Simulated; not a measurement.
C2H3O2 (charge −1): geometry relaxation (part 1 of 2)

- system: C2H3O2, charge −1
- method: B3LYP/6-31G*, RKS

The geometry comes from this level: PBE0-D4/def2-TZVPD. Figures and captions count atoms from 1; the log counts them from 0 in places.

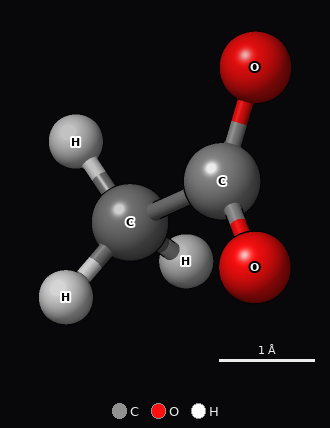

The input geometry (ball-and-stick view, seen at an oblique angle). Bond lengths as drawn: C–C 1.55 Å, C–H 1.09 to 1.10 Å and C–O 1.25 Å.

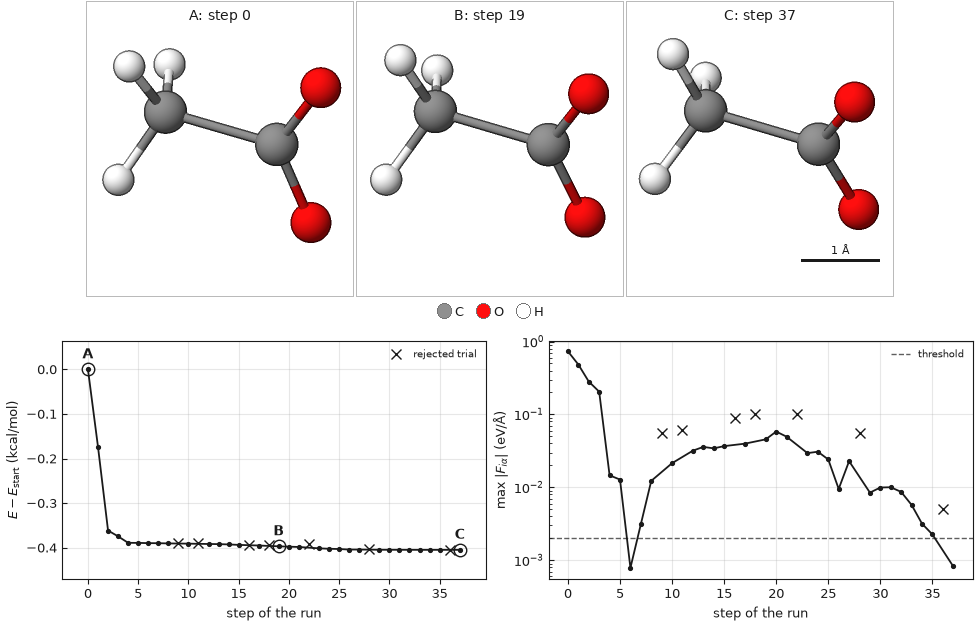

Frames of the relaxation (ball-and-stick view, seen at a tilt) above the curves, on which the letters mark them (the first geometry is step 0 here and step 1 in the log).

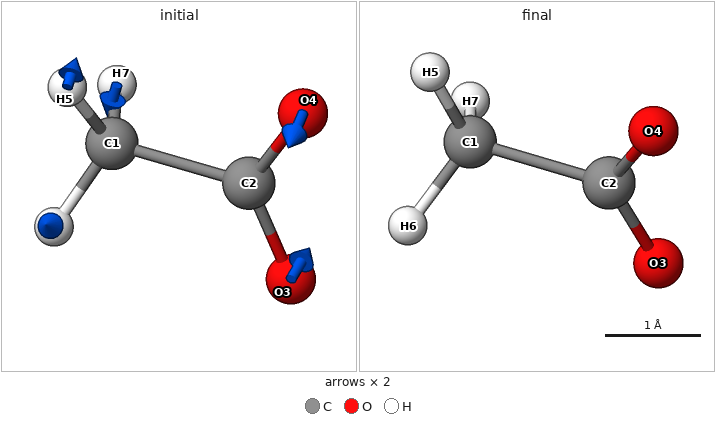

Before (left) and after (right) the relaxation, at one scale (ball-and-stick view, seen at a tilt). The blue arrows give the displacements, magnified 2 times. Over 37 geometry steps the energy falls by 0.40 kcal/mol. Largest force component: 0.73 eV/Å at the start, 0.00082 eV/Å at the end. The line search rejected the trial steps at points 9, 11, 16, 18, 22, 28, 36 (counted from 0) and went back. O4 moves most after the best rigid fit: 0.28 Å. Largest moves by element: O 0.28 Å, H 0.22 Å, C 0.02 Å. Distances before and after: C1–C2 1.551 → 1.576 Å, C2–O3 1.249 → 1.258 Å, C1–H5 1.093 → 1.098 Å. (Atoms are counted from 1 in the order of the input.)

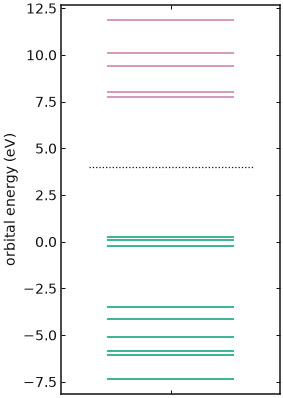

Orbital energies near the frontier; the dotted line parts filled from empty levels, and levels within 0.02 eV of each other stand side by side. Highest filled 0.26 eV, lowest empty 7.74 eV, 7.48 eV apart.

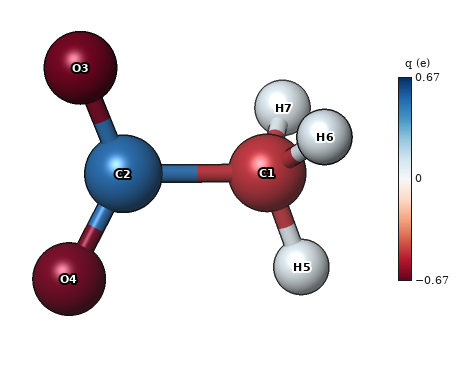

Mulliken charges, as the colour of each atom (ball-and-stick view, seen at a tilt; atoms are numbered from 1 in the order of the input). By element: C −0.50 to +0.52, O −0.64 and H +0.08 to +0.09 e.

The input that produced these results follows, with the program's output.

Input file:
```yaml
crystal:
  periodic: [false, false, false]
  atoms:
    - symbol: C
      position_ang: [-0.330920, 0.543710, -0.162520]
    - symbol: C
      position_ang: [0.477780, -0.726730, 0.207010]
    - symbol: O
      position_ang: [0.854490, -0.795460, 1.396380]
    - symbol: O
      position_ang: [0.642140, -1.552770, -0.715750]
    - symbol: H
      position_ang: [-0.276320, 0.751400, -1.234250]
    - symbol: H
      position_ang: [0.014860, 1.407290, 0.412090]
    - symbol: H
      position_ang: [-1.382010, 0.372570, 0.097040]
basis:
  gaussian:
    orbitals: "6-31G*"
total_charge: -1
hamiltonian:
  xc: {name: B3LYP}
output: {orbitals: {seedname: orbitals}}
relax:
  f_tol: 0.002
```

Launched with:
```bash
dft run input.yaml --threads 1 --pin off --max-ram 3480MiB --events-out events.jsonl --progress --plain --runs-dir runs
```

Log:
```
The last accepted step is kept in runs//last_step.txt (removed where the run ends without a failure and the disk answers)
Functional definition: B3LYP
  name "B3LYP"
  parameter a0 = 0.2
  parameter ax = 0.72
  parameter ac = 0.81
  exchange = (1 - a0 - ax)*slater_x + ax*b88_x + a0*exact_x
  correlation = (1 - ac)*vwn_rpa_c + ac*lyp_c
704 factors; integrals over basis functions are off by at most 4.0e-4 eV
mean field evaluation 1: about -6214.5912 eV, gradient 4.1e1 eV
mean field evaluation 2: about -6210.9859 eV, gradient 6.3e1 eV
mean field evaluation 4: about -6217.7267 eV, gradient 1.8e0 eV
mean field evaluation 8: about -6217.7272 eV, gradient 1.1e-1 eV
mean field -6217.72724127 eV, -228.4972615897 hartree, gradient 2.9e-5 eV, S^2 0.000000; 0 other end points of the search recorded, 0 dependent functions left out
the calculation of the forces begins
reference -6217.72738711 eV, -228.4972669495 hartree; 16, 16 occupied and 50, 50 virtual orbitals, 704 factors
relax step   1: F+E_penalty+E_count = -6217.72724127 eV  Δ(F+E_penalty+E_count) = +0.000e0 eV  max|allowed force component| = 7.330e-1 eV/Å  Δτ_max = 0.0000 Å  (25 SCF iters, accepted)
these checks for a lower state are left out or cut short: starts, cluster_reference, orbital_swaps, neighbouring_geometries, increment
704 factors; integrals over basis functions are off by at most 4.0e-4 eV
mean field evaluation 16: about -6217.7113 eV, gradient 2.7e0 eV
mean field -6217.73477099 eV, -228.4975383019 hartree, gradient 5.5e-5 eV, S^2 0.000000; 0 other end points of the search recorded, 0 dependent functions left out
[... from here on the field's lines of each further geometry are left out, up to the last ...]
relax step   2: F+E_penalty+E_count = -6217.73477099 eV  Δ(F+E_penalty+E_count) = -7.530e-3 eV  max|allowed force component| = 4.833e-1 eV/Å  Δτ_max = 0.0275 Å  (26 SCF iters, accepted)
relax step   3: F+E_penalty+E_count = -6217.74291242 eV  Δ(F+E_penalty+E_count) = -8.141e-3 eV  max|allowed force component| = 2.824e-1 eV/Å  Δτ_max = 0.0199 Å  (26 SCF iters, accepted)
relax step   4: F+E_penalty+E_count = -6217.74347895 eV  Δ(F+E_penalty+E_count) = -5.665e-4 eV  max|allowed force component| = 2.052e-1 eV/Å  Δτ_max = 0.0021 Å  (23 SCF iters, accepted)
relax step   5: F+E_penalty+E_count = -6217.74411038 eV  Δ(F+E_penalty+E_count) = -6.314e-4 eV  max|allowed force component| = 1.461e-2 eV/Å  Δτ_max = 0.0044 Å  (26 SCF iters, accepted)
relax step   6: F+E_penalty+E_count = -6217.74411490 eV  Δ(F+E_penalty+E_count) = -4.522e-6 eV  max|allowed force component| = 1.277e-2 eV/Å  Δτ_max = 0.0037 Å  (22 SCF iters, accepted)
relax step   7: F+E_penalty+E_count = -6217.74413921 eV  Δ(F+E_penalty+E_count) = -2.431e-5 eV  max|allowed force component| = 7.847e-4 eV/Å  Δτ_max = 0.0052 Å  (24 SCF iters, accepted)
relax step   8: F+E_penalty+E_count = -6217.74414593 eV  Δ(F+E_penalty+E_count) = -6.720e-6 eV  max|allowed force component| = 3.113e-3 eV/Å  Δτ_max = 0.0046 Å  (22 SCF iters, accepted)
relax step   9: F+E_penalty+E_count = -6217.74416649 eV  Δ(F+E_penalty+E_count) = -2.056e-5 eV  max|allowed force component| = 1.226e-2 eV/Å  Δτ_max = 0.0177 Å  (26 SCF iters, accepted)
relax step  10: F+E_penalty+E_count = -6217.74411040 eV  Δ(F+E_penalty+E_count) = +5.609e-5 eV  max|allowed force component| = 5.638e-2 eV/Å  Δτ_max = 0.0362 Å  (25 SCF iters, rejected (line search))
relax step  11: F+E_penalty+E_count = -6217.74418891 eV  Δ(F+E_penalty+E_count) = -2.242e-5 eV  max|allowed force component| = 2.144e-2 eV/Å  Δτ_max = 0.0181 Å  (24 SCF iters, accepted)
relax step  12: F+E_penalty+E_count = -6217.74416659 eV  Δ(F+E_penalty+E_count) = +2.232e-5 eV  max|allowed force component| = 6.082e-2 eV/Å  Δτ_max = 0.0226 Å  (25 SCF iters, rejected (line search))
relax step  13: F+E_penalty+E_count = -6217.74422180 eV  Δ(F+E_penalty+E_count) = -3.289e-5 eV  max|allowed force component| = 3.184e-2 eV/Å  Δτ_max = 0.0097 Å  (25 SCF iters, accepted)
relax step  14: F+E_penalty+E_count = -6217.74423561 eV  Δ(F+E_penalty+E_count) = -1.381e-5 eV  max|allowed force component| = 3.585e-2 eV/Å  Δτ_max = 0.0057 Å  (26 SCF iters, accepted)
relax step  15: F+E_penalty+E_count = -6217.74426516 eV  Δ(F+E_penalty+E_count) = -2.955e-5 eV  max|allowed force component| = 3.424e-2 eV/Å  Δτ_max = 0.0102 Å  (25 SCF iters, accepted)
relax step  16: F+E_penalty+E_count = -6217.74430942 eV  Δ(F+E_penalty+E_count) = -4.426e-5 eV  max|allowed force component| = 3.674e-2 eV/Å  Δτ_max = 0.0173 Å  (26 SCF iters, accepted)
relax step  17: F+E_penalty+E_count = -6217.74427483 eV  Δ(F+E_penalty+E_count) = +3.459e-5 eV  max|allowed force component| = 8.869e-2 eV/Å  Δτ_max = 0.0408 Å  (24 SCF iters, rejected (line search))
relax step  18: F+E_penalty+E_count = -6217.74437057 eV  Δ(F+E_penalty+E_count) = -6.114e-5 eV  max|allowed force component| = 3.973e-2 eV/Å  Δτ_max = 0.0200 Å  (25 SCF iters, accepted)
relax step  19: F+E_penalty+E_count = -6217.74434156 eV  Δ(F+E_penalty+E_count) = +2.900e-5 eV  max|allowed force component| = 1.022e-1 eV/Å  Δτ_max = 0.0449 Å  (25 SCF iters, rejected (line search))
relax step  20: F+E_penalty+E_count = -6217.74444929 eV  Δ(F+E_penalty+E_count) = -7.872e-5 eV  max|allowed force component| = 4.553e-2 eV/Å  Δτ_max = 0.0221 Å  (24 SCF iters, accepted)
relax step  21: F+E_penalty+E_count = -6217.74448319 eV  Δ(F+E_penalty+E_count) = -3.390e-5 eV  max|allowed force component| = 5.822e-2 eV/Å  Δτ_max = 0.0189 Å  (24 SCF iters, accepted)
relax step  22: F+E_penalty+E_count = -6217.74451330 eV  Δ(F+E_penalty+E_count) = -3.011e-5 eV  max|allowed force component| = 4.949e-2 eV/Å  Δτ_max = 0.0045 Å  (23 SCF iters, accepted)
relax step  23: F+E_penalty+E_count = -6217.74423312 eV  Δ(F+E_penalty+E_count) = +2.802e-4 eV  max|allowed force component| = 1.026e-1 eV/Å  Δτ_max = 0.0723 Å  (29 SCF iters, rejected (line search))
relax step  24: F+E_penalty+E_count = -6217.74464485 eV  Δ(F+E_penalty+E_count) = -1.315e-4 eV  max|allowed force component| = 2.947e-2 eV/Å  Δτ_max = 0.0352 Å  (25 SCF iters, accepted)
relax step  25: F+E_penalty+E_count = -6217.74468682 eV  Δ(F+E_penalty+E_count) = -4.198e-5 eV  max|allowed force component| = 3.079e-2 eV/Å  Δτ_max = 0.0252 Å  (25 SCF iters, accepted)
relax step  26: F+E_penalty+E_count = -6217.74471265 eV  Δ(F+E_penalty+E_count) = -2.583e-5 eV  max|allowed force component| = 2.411e-2 eV/Å  Δτ_max = 0.0074 Å  (27 SCF iters, accepted)
relax step  27: F+E_penalty+E_count = -6217.74476231 eV  Δ(F+E_penalty+E_count) = -4.966e-5 eV  max|allowed force component| = 9.511e-3 eV/Å  Δτ_max = 0.0178 Å  (26 SCF iters, accepted)
relax step  28: F+E_penalty+E_count = -6217.74476319 eV  Δ(F+E_penalty+E_count) = -8.750e-7 eV  max|allowed force component| = 2.284e-2 eV/Å  Δτ_max = 0.0228 Å  (25 SCF iters, accepted)
relax step  29: F+E_penalty+E_count = -6217.74468268 eV  Δ(F+E_penalty+E_count) = +8.051e-5 eV  max|allowed force component| = 5.535e-2 eV/Å  Δτ_max = 0.0280 Å  (25 SCF iters, rejected (line search))
relax step  30: F+E_penalty+E_count = -6217.74478282 eV  Δ(F+E_penalty+E_count) = -1.963e-5 eV  max|allowed force component| = 8.461e-3 eV/Å  Δτ_max = 0.0035 Å  (22 SCF iters, accepted)
relax step  31: F+E_penalty+E_count = -6217.74478500 eV  Δ(F+E_penalty+E_count) = -2.185e-6 eV  max|allowed force component| = 9.944e-3 eV/Å  Δτ_max = 0.0041 Å  (23 SCF iters, accepted)
relax step  32: F+E_penalty+E_count = -6217.74478744 eV  Δ(F+E_penalty+E_count) = -2.437e-6 eV  max|allowed force component| = 1.003e-2 eV/Å  Δτ_max = 0.0053 Å  (23 SCF iters, accepted)
relax step  33: F+E_penalty+E_count = -6217.74478951 eV  Δ(F+E_penalty+E_count) = -2.071e-6 eV  max|allowed force component| = 8.648e-3 eV/Å  Δτ_max = 0.0043 Å  (23 SCF iters, accepted)
relax step  34: F+E_penalty+E_count = -6217.74479121 eV  Δ(F+E_penalty+E_count) = -1.693e-6 eV  max|allowed force component| = 5.744e-3 eV/Å  Δτ_max = 0.0035 Å  (23 SCF iters, accepted)
relax step  35: F+E_penalty+E_count = -6217.74479202 eV  Δ(F+E_penalty+E_count) = -8.187e-7 eV  max|allowed force component| = 3.175e-3 eV/Å  Δτ_max = 0.0021 Å  (23 SCF iters, accepted)
relax step  36: F+E_penalty+E_count = -6217.74479209 eV  Δ(F+E_penalty+E_count) = -6.816e-8 eV  max|allowed force component| = 2.258e-3 eV/Å  Δτ_max = 0.0004 Å  (19 SCF iters, accepted)
relax step  37: F+E_penalty+E_count = -6217.74479137 eV  Δ(F+E_penalty+E_count) = +7.190e-7 eV  max|allowed force component| = 5.103e-3 eV/Å  Δτ_max = 0.0021 Å  (22 SCF iters, rejected (line search))
the calculation of the forces begins
reference -6217.74493934 eV, -228.4979119818 hartree; 16, 16 occupied and 50, 50 virtual orbitals, 704 factors
relax step  38: F+E_penalty+E_count = -6217.74479237 eV  Δ(F+E_penalty+E_count) = -2.795e-7 eV  max|allowed force component| = 8.236e-4 eV/Å  Δτ_max = 0.0005 Å  (19 SCF iters, accepted)
704 factors; integrals over basis functions are off by at most 4.1e-4 eV
mean field evaluation 224: about -6217.7448 eV, gradient 7.1e-3 eV
mean field -6217.74479237 eV, -228.4979065809 hartree, gradient 2.3e-5 eV, S^2 0.000000; 1 other end points of the search recorded, 0 dependent functions left out
the calculation of the forces begins
reference -6217.74493934 eV, -228.4979119818 hartree; 16, 16 occupied and 50, 50 virtual orbitals, 704 factors
Total energy: -6217.74493934 eV, -228.4979119818 hartree
Atom 0 at    -0.345932     0.536789    -0.169038 Å, force    -0.000083     0.000303    -0.000456 eV/Å
Atom 1 at     0.482839    -0.749270     0.207262 Å, force     0.000753    -0.000716     0.000824 eV/Å
Atom 2 at     0.628140    -0.928127     1.443725 Å, force    -0.000219     0.000187    -0.000599 eV/Å
Atom 3 at     0.895854    -1.437353    -0.759585 Å, force    -0.000254     0.000286    -0.000023 eV/Å
Atom 4 at    -0.447582     0.662563    -1.254682 Å, force     0.000027    -0.000019     0.000174 eV/Å
Atom 5 at     0.135240     1.431907     0.251922 Å, force     0.000035    -0.000059    -0.000017 eV/Å
Atom 6 at    -1.348538     0.483500     0.280396 Å, force    -0.000259     0.000017     0.000097 eV/Å
Dipole moment:    -0.349233     0.541809    -0.156069 e Å
```

Trajectory as extended XYZ (Å, eV, eV/Å), 38 frames, from step=1 to step=38:
```
7
Properties=species:S:1:pos:R:3:forces:R:3 step=1 energy=-6217.72724
C    -0.3309    0.5437   -0.1625   -0.1456   0.1271  -0.0319
C     0.4778   -0.7267    0.2070    0.2273  -0.0650  -0.0124
O     0.8545   -0.7955    1.3964    0.1298   0.0533   0.7330
O     0.6421   -1.5528   -0.7157   -0.0030  -0.4272  -0.6057
H    -0.2763    0.7514   -1.2343   -0.0275   0.0811  -0.1404
H     0.0149    1.4073    0.4121    0.0055   0.1559   0.0507
H    -1.3820    0.3726    0.0970   -0.1865   0.0748   0.0068
7
Properties=species:S:1:pos:R:3:forces:R:3 step=2 energy=-6217.73477
C    -0.3301    0.5451   -0.1631    0.0668   0.1568  -0.0630
C     0.5050   -0.7252    0.2035   -0.3388  -0.4833   0.2040
O     0.8508   -0.8069    1.4096    0.1626   0.1611   0.0507
O     0.6377   -1.5696   -0.7183    0.1379   0.0827  -0.1659
H    -0.2843    0.7615   -1.2368   -0.0057   0.0394  -0.0574
H     0.0064    1.4184    0.4086    0.0024   0.0727   0.0160
H    -1.3854    0.3768    0.0965   -0.0251  -0.0295   0.0156
7
Properties=species:S:1:pos:R:3:forces:R:3 step=3 energy=-6217.74291
C    -0.3335    0.5448   -0.1626   -0.0427   0.0571  -0.0152
C     0.4896   -0.7365    0.2090    0.1632  -0.2824   0.0844
O     0.8626   -0.8046    1.4100   -0.0592   0.0821  -0.0804
O     0.6487   -1.5691   -0.7221   -0.0491   0.1192   0.0195
H    -0.2832    0.7616   -1.2371    0.0037   0.0052  -0.0235
H     0.0078    1.4175    0.4091    0.0109   0.0184   0.0107
H    -1.3919    0.3864    0.0936   -0.0267   0.0003   0.0044
7
Properties=species:S:1:pos:R:3:forces:R:3 step=4 energy=-6217.74348
C    -0.3341    0.5450   -0.1626   -0.0344   0.0417  -0.0106
C     0.4903   -0.7385    0.2097    0.1272  -0.2052   0.0609
O     0.8633   -0.8047    1.4102   -0.0502   0.0636  -0.0634
O     0.6494   -1.5693   -0.7223   -0.0418   0.0932   0.0165
H    -0.2834    0.7620   -1.2375    0.0034   0.0008  -0.0101
H     0.0078    1.4180    0.4091    0.0071   0.0065   0.0047
H    -1.3932    0.3876    0.0934   -0.0111  -0.0007   0.0021
7
Properties=species:S:1:pos:R:3:forces:R:3 step=5 energy=-6217.74411
C    -0.3351    0.5454   -0.1627    0.0096  -0.0046   0.0004
C     0.4924   -0.7422    0.2108   -0.0051   0.0079  -0.0031
O     0.8624   -0.8031    1.4110    0.0018  -0.0104  -0.0110
O     0.6492   -1.5680   -0.7240    0.0054  -0.0014   0.0146
H    -0.2834    0.7618   -1.2376   -0.0013   0.0012  -0.0093
H     0.0085    1.4180    0.4087    0.0011   0.0071   0.0054
H    -1.3940    0.3881    0.0937   -0.0116   0.0001   0.0030
7
Properties=species:S:1:pos:R:3:forces:R:3 step=6 energy=-6217.74412
C    -0.3352    0.5452   -0.1626   -0.0117   0.0009  -0.0009
C     0.4926   -0.7422    0.2105   -0.0086  -0.0062   0.0087
O     0.8602   -0.8047    1.4114    0.0017  -0.0020  -0.0062
O     0.6527   -1.5671   -0.7245    0.0018   0.0051   0.0039
H    -0.2853    0.7601   -1.2381    0.0005   0.0050  -0.0040
H     0.0099    1.4181    0.4077    0.0035   0.0040  -0.0014
H    -1.3949    0.3907    0.0957    0.0128  -0.0068  -0.0001
7
Properties=species:S:1:pos:R:3:forces:R:3 step=7 energy=-6217.74414
C    -0.3352    0.5453   -0.1630   -0.0003  -0.0005   0.0003
C     0.4923   -0.7423    0.2106    0.0001  -0.0001   0.0000
O     0.8556   -0.8069    1.4126   -0.0006  -0.0002  -0.0003
O     0.6568   -1.5651   -0.7254    0.0003   0.0004   0.0003
H    -0.2884    0.7591   -1.2390   -0.0004   0.0000  -0.0008
H     0.0124    1.4190    0.4048    0.0003   0.0003   0.0001
H    -1.3934    0.3909    0.0995    0.0005   0.0001   0.0003
7
Properties=species:S:1:pos:R:3:forces:R:3 step=8 energy=-6217.74415
C    -0.3352    0.5453   -0.1633    0.0023  -0.0003   0.0004
C     0.4921   -0.7424    0.2106    0.0031   0.0009  -0.0026
O     0.8516   -0.8089    1.4136   -0.0016   0.0013   0.0019
O     0.6607   -1.5633   -0.7263   -0.0005  -0.0003  -0.0016
H    -0.2912    0.7578   -1.2397   -0.0005  -0.0019   0.0022
H     0.0146    1.4196    0.4024   -0.0010  -0.0021  -0.0005
H    -1.3926    0.3918    0.1029   -0.0017   0.0024   0.0001
```

The run behind this (7 atoms in its input) took 62 s (wall time) on one thread of Arm Neoverse V2. The host was shared, so the time is rough. The program was a development build.
